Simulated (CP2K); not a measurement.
# [B2H7]−: PM3

What is the vertical ionisation energy of [B2H7]− at PM3? 

The calculation is run with CP2K 2026.2.

4 further runs of the same task are left out: 1 that didn't finish, 3 set aside as unsound or not needed.

### Step 1. Starting point

[B2H7]− has 9 atoms, charge -1, and is taken as a singlet. The coordinates come from a GFN2-xTB relaxation.

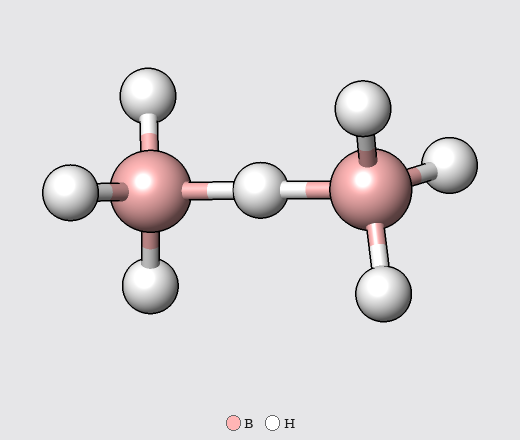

Viewed from a chosen angle; boron pink, hydrogen white.

### Step 2. Energy and forces at PM3

File gas.inp:

```
&GLOBAL
  PROJECT gas
  RUN_TYPE ENERGY_FORCE
  PRINT_LEVEL MEDIUM
&END GLOBAL
&FORCE_EVAL
  METHOD Quickstep
  &DFT
    CHARGE -1
    MULTIPLICITY 1
    &QS
      METHOD PM3
      EPS_DEFAULT 1.0E-10
      &SE
        &COULOMB
          CUTOFF [angstrom] 50
          RC_RANGE [angstrom] 0
        &END COULOMB
        &EXCHANGE
          CUTOFF [angstrom] 50
          RC_RANGE [angstrom] 0
        &END EXCHANGE
      &END SE
    &END QS
    &POISSON
      PERIODIC NONE
      POISSON_SOLVER ANALYTIC
    &END POISSON
    &SCF
      SCF_GUESS ATOMIC
      EPS_SCF 1.0E-07
      MAX_SCF 30
      &OT ON
        MINIMIZER DIIS
        PRECONDITIONER FULL_ALL
      &END OT
      &OUTER_SCF
        EPS_SCF 1.0E-07
        MAX_SCF 8
      &END OUTER_SCF
    &END SCF
    &PRINT
      &MOMENTS
        PERIODIC F
        REFERENCE COM
        MAX_MOMENT 1
      &END MOMENTS
      &MO_CUBES
        NLUMO 1
        NHOMO -1
        WRITE_CUBE F
      &END MO_CUBES
      &HIRSHFELD OFF
      &END HIRSHFELD
    &END PRINT
  &END DFT
  &SUBSYS
    &CELL
      ABC [angstrom] 15.9 15 15.2
      PERIODIC NONE
    &END CELL
    &COORD
      B      8.916825     7.875550     6.925565
      H      7.916435     7.446170     7.671695
      B      6.919915     7.011210     8.414885
      H      8.611775     8.978130     6.564565
      H      9.885035     7.873270     7.634155
      H      9.008905     7.100400     6.014375
      H      6.014965     6.785260     7.659475
      H      6.667625     7.896130     9.185625
      H      7.319135     6.021870     8.964935
    &END COORD
  &END SUBSYS
  &PRINT
    &FORCES ON
    &END FORCES
  &END PRINT
&END FORCE_EVAL
```

On the command line:

```
$ OMP_NUM_THREADS=1 cp2k.psmp gas.inp > gas.out
```

The program printed:

```text
CP2K| version string:                                       CP2K version 2026.2
[...]
 GLOBAL| Method name                                                        CP2K
[...]
 GLOBAL| Run type                                                   ENERGY_FORCE
[...]
                             - Atoms:                                          9
[...]
                             - Spherical basis functions:                     15
[...]
 Number of electrons:                                                         14
[...]
     1 OT DIIS     0.15E+00    0.0     0.27547050        -6.4129928920 -6.41E+00
[...]
     5 OT DIIS     0.15E+00    0.0     0.00000003        -8.1879503084 -5.13E-13
  *** SCF run converged in     5 steps ***
  Core-core repulsion energy [eV]:                            438.75900484267174
  Core Hamiltonian energy [eV]:                              -305.66612386153395
  Two-electron integral energy [eV]:                         -711.79667964486896
  Electronic energy [eV]:                                    -661.56446368396848
  Total energy [eV]:                                         -222.80545884129668
  Atomic reference energy [eV]:                               223.31742461862206
  Heat of formation [kcal/mol]:                                11.80621223171063
[...]
 SE_DIPOLE| Moment [Debye]         -0.01472959      -0.00788162       0.01089162
 SE_DIPOLE| Derivative [a.u.]       0.00000000       0.00000000       0.00000000
 *** WARNING in qs_scf_post_se.F:140 :: Printing of MO cube files not ***
 *** implemented for Semi-Empirical method.                           ***
 ENERGY| Total FORCE_EVAL ( QS ) energy [hartree]             -8.187950308437353
 FORCES| Atomic forces [hartree/bohr]
 FORCES|   Atom     x               y               z               |f|
 FORCES|      1 -4.81224541E-03 -2.16197426E-03  3.60824577E-03   6.39150030E-03
 FORCES|      2  1.15607661E-04  8.00341087E-05 -6.72462827E-05   1.55861003E-04
 FORCES|      3  4.47671494E-03  1.92211591E-03 -3.30883203E-03   5.88930179E-03
 FORCES|      4  4.10496609E-03 -3.95828672E-03 -3.39082048E-04   5.71259634E-03
 FORCES|      5 -1.85492986E-03  1.16881877E-03 -5.34561142E-03   5.77775592E-03
 FORCES|      6  2.28064701E-03  4.81219737E-03  2.28559974E-03   5.79504620E-03
 FORCES|      7  1.71736057E-03 -5.48669561E-05  5.66285481E-03   5.91779201E-03
 FORCES|      8 -1.42830177E-03 -5.45867297E-03 -1.78495836E-03   5.91804299E-03
 FORCES|      9 -4.59981923E-03  3.65063476E-03 -7.10970183E-04   5.91531484E-03
 FORCES| Sum    -2.69749501E-16  1.59594560E-16  2.56739074E-16
 FORCES| Total atomic force                                       4.05154500E-16
[...]
```

Wall time 0.83 s (1 thread of Arm Neoverse N1, shared host); peak memory 0.14 GiB.

### Step 3. Doublet neutral B2H7, same level

File gas.inp:

```
&GLOBAL
    PROJECT_NAME gas
    RUN_TYPE ENERGY_FORCE
    PRINT_LEVEL MEDIUM
&END

&FORCE_EVAL
    METHOD QS
    &DFT
        CHARGE 0
        MULTIPLICITY 2
        UKS T
        # Quickstep
        &QS
            METHOD PM3
            EPS_DEFAULT 1.0E-10
            &SE
                &COULOMB
                    CUTOFF [angstrom] 50
                    RC_RANGE [angstrom] 0
                &END
                &EXCHANGE
                    CUTOFF [angstrom] 50
                    RC_RANGE [angstrom] 0
                &END
            &END
        &END
        # no periodic images
        &POISSON
            PERIODIC NONE
            POISSON_SOLVER ANALYTIC
        &END
        # SCF settings
        &SCF
            SCF_GUESS ATOMIC
            EPS_SCF 1.0E-07
            MAX_SCF 50
            &OT ON
                MINIMIZER CG
                PRECONDITIONER FULL_ALL
            &END
            &OUTER_SCF
                EPS_SCF 1.0E-07
                MAX_SCF 10
            &END
        &END
        &PRINT
            &MOMENTS
                PERIODIC F
                REFERENCE COM
                MAX_MOMENT 1
            &END
            &MO_CUBES
                NLUMO 3
                NHOMO -1
                WRITE_CUBE F
            &END
            &HIRSHFELD OFF
            &END
        &END
    &END
    # atoms, cell and kinds
    &SUBSYS
        &CELL
            ABC [angstrom] 15.9 15 15.2
            PERIODIC NONE
        &END
        &COORD
            B      8.916825     7.875550     6.925565
            H      7.916435     7.446170     7.671695
            B      6.919915     7.011210     8.414885
            H      8.611775     8.978130     6.564565
            H      9.885035     7.873270     7.634155
            H      9.008905     7.100400     6.014375
            H      6.014965     6.785260     7.659475
            H      6.667625     7.896130     9.185625
            H      7.319135     6.021870     8.964935
        &END
    &END
    &PRINT
        &FORCES ON
        &END
    &END
&END
```

On the command line:

```
$ OMP_NUM_THREADS=1 cp2k.psmp gas.inp > gas.out
```

The program printed:

```text
CP2K| version string:                                       CP2K version 2026.2
[...]
 GLOBAL| Method name                                                        CP2K
[...]
 GLOBAL| Run type                                                   ENERGY_FORCE
[...]
                             - Atoms:                                          9
[...]
                             - Spherical basis functions:                     15
[...]
 Number of electrons:                                                          7
[...]
     1 OT CG       0.15E+00    0.0     0.13606365        -6.3226100771 -6.32E+00
[...]
    10 OT CG       0.10E+01    0.0     0.00000004        -8.0332278152 -2.49E-12
  *** SCF run converged in    10 steps ***
  Core-core repulsion energy [eV]:                            438.75900484267174
  Core Hamiltonian energy [eV]:                              -287.14590081849815
  Two-electron integral energy [eV]:                         -740.41669942214071
  Electronic energy [eV]:                                    -657.35425052956850
  Total energy [eV]:                                         -218.59524568689673
  Atomic reference energy [eV]:                               223.31742461862206
  Heat of formation [kcal/mol]:                               108.89604175365072
[...]
 SE_DIPOLE| Moment [Debye]         -0.00121344      -0.00648343       0.00136327
 SE_DIPOLE| Derivative [a.u.]       0.00000000       0.00000000       0.00000000
 *** WARNING in qs_scf_post_se.F:140 :: Printing of MO cube files not ***
 *** implemented for Semi-Empirical method.                           ***
 ENERGY| Total FORCE_EVAL ( QS ) energy [hartree]             -8.033227815212102
 FORCES| Atomic forces [hartree/bohr]
 FORCES|   Atom     x               y               z               |f|
 FORCES|      1  5.36122471E-02  2.29102720E-02 -3.99737378E-02   7.06898388E-02
 FORCES|      2  6.77741849E-05  3.30447951E-04 -1.34289166E-04   3.63074053E-04
 FORCES|      3 -5.38538311E-02 -2.35922097E-02  4.02899959E-02   7.12748992E-02
 FORCES|      4 -7.22996543E-03 -9.16066793E-03  8.26806486E-03   1.43021374E-02
 FORCES|      5 -1.35132087E-02 -3.73536050E-03  2.95651310E-03   1.43283180E-02
 FORCES|      6 -9.11697608E-03  1.37052374E-04  1.10343358E-02   1.43141400E-02
 FORCES|      7  1.33749833E-02  4.96562543E-03 -2.67744241E-03   1.45160709E-02
 FORCES|      8  1.00534725E-02 -7.30606703E-04 -1.04601154E-02   1.45265312E-02
 FORCES|      9  6.60550428E-03  8.87544714E-03 -9.30332490E-03   1.44553832E-02
 FORCES| Sum     2.77555756E-17  1.17961196E-16  2.08166817E-17
 FORCES| Total atomic force                                       1.22957513E-16
[...]
```

It took 2 s on 1 thread of Arm Neoverse N1, shared host; peak memory 0.14 GiB.

### Step 4. Outcome

Level: PM3.

| quantity | value |
| --- | --- |
| singlet [B2H7]−: total energy | -8.18795 Eh |
| singlet [B2H7]−: heat of formation | 11.8 kcal/mol |
| singlet [B2H7]−: largest force on an atom | 0.329 eV/Å |
| doublet neutral B2H7: total energy | -8.03323 Eh |
| doublet neutral B2H7: dipole moment | 0.01 D |
| doublet neutral B2H7: heat of formation at this unrelaxed shape | 108.9 kcal/mol |
| doublet neutral B2H7: largest force on an atom | 3.665 eV/Å |
| vertical detachment energy (to the doublet neutral) | 4.210 eV |

In words: The vertical ionisation energy comes to 4.21 eV (97 kcal/mol). The largest force (singlet [B2H7]−) is 0.33 eV/Å: the shape isn't a stationary point for this species at this level.
